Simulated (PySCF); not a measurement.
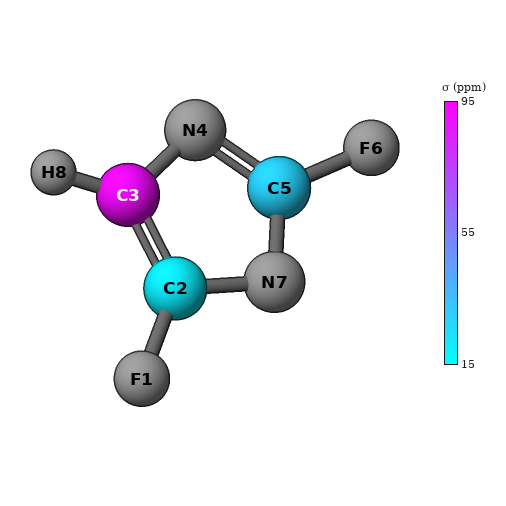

Atoms are coloured by their isotropic NMR shieldings (C only, the others grey). The species has charge −1 and is a spin singlet. Geometry: a frame of a GFN2-xTB molecular-dynamics simulation, not a minimum. Level of theory: GIAO PBE0/pcSseg-1 NMR shielding, non-relativistic, gas phase (PySCF 2.14.0).

Give the isotropic NMR shieldings of the C atoms atom by atom.

```
atom  σ (ppm)
  C2     19.6
  C3     91.0
  C5     28.2
```

The PBE0/pcSseg-1 NMR shielding run behind this (8 atoms in its input) needed 6.4 s on one thread of Arm Neoverse V1, with a peak memory of 0.56 GiB. The host was shared with other jobs, which can slow a run.
